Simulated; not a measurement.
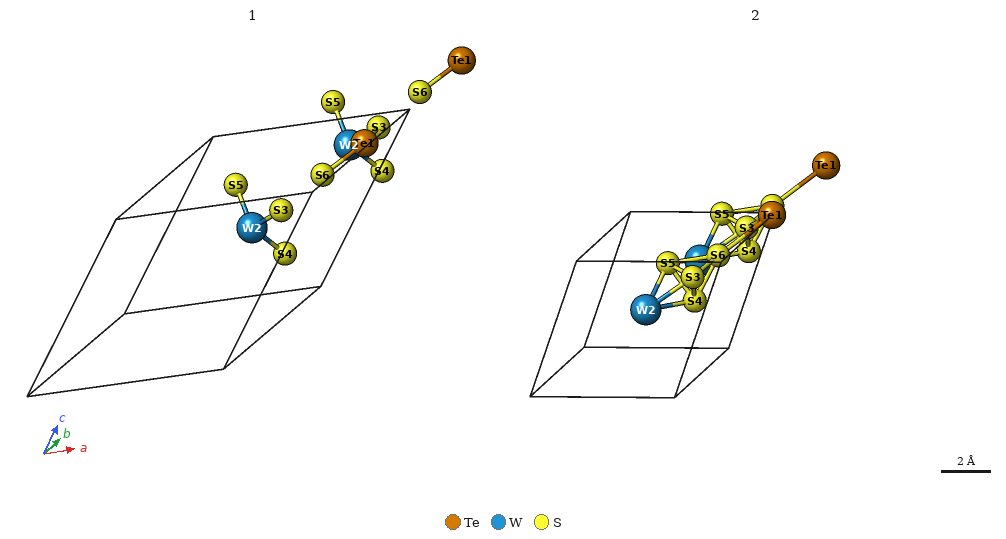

Two geometries of a crystal of TeWS₄ (a generated structure, set up in R3m) (coarse preliminary run), drawn at one scale. One is the start of a relaxation, the other its converged end. Style: ball-and-stick. Shown: the cell of the calculation, repeated 1 × 2 × 1 with one cell outlined, from a free direction.

Method: DFT PBE, scalar-relativistic, plane waves, PAW. Set-up: plane-wave cutoff 420 eV; k-point mesh 3 × 3 × 3; occupations gaussian; smearing width 0.1 eV; collinear spin; cell and atoms relaxed; force threshold 0.04 eV/Å; at most 70 steps.

Question: Which geometry has the lower energy?

Answer: Structure 1 is the relaxed one. After 25 accepted moves (28 points after the start) the energy has fallen by 12.831 eV per cell of the calculation. Largest force component: 12 eV/Å at the start, 0.017 eV/Å at the end. The pressure goes from 17.83 to 0.12 GPa. The line search rejected the trial step at point 16 of the run. At 2 points the geometry stayed and the basis and grid were re-selected for the new cell (energy shift of 0.274 eV per cell of the calculation at most each time). The atom that moves furthest relative to the cell is W2 (2.37 Å along [1 1 1]). By element the largest moves are W 2.37 Å, Te 2.17 Å, S 0.82 Å. The drawn cell changes as follows: a = b = c 5.922 → 8.117 Å (+37.1 %), α 71.3° → 55.5°, β 71.3° → 55.5°, γ 71.3° → 55.5°; the volume changes by +87.5 %. Near-neighbour distances that change, for instance: S3–S4 1.889 → 3.473 Å, S3–S6 2.087 → 3.575 Å, Te1–S6 2.887 → 2.249 Å, W2–S3 2.369 → 2.168 Å. Bonds break, among them: S3–S4 (1.89 → 3.47 Å), S3–S5 (1.89 → 3.47 Å), S3–S6 (2.09 → 3.58 Å), S4–S5 (1.89 → 3.47 Å). Among the angles between lasting bonds that change: S3–Te1–S6 84.4° → 124.7°, S3–Te1–S4 119.1° → 90.8°. The space group stays R3m (No. 160). The run may lie on a higher electronic state than the lowest, so the end point isn't shown to be the ground-state structure.

Limits of the set-up: layers or molecules are held without a dispersion correction, so their spacing is unreliable.

Time and hardware: the PBE cell relaxation behind this (6 atoms in its input) took 3.1 min on one thread of AMD EPYC 9R45 (Zen 5), with a peak memory of 0.69 GiB. Command: `dft run input.yaml --threads 1 --pin off --max-ram 2560MiB --backend cpu --events-out ev --progress --plain --runs-dir out`. The host was shared with other jobs. The program was a development build.
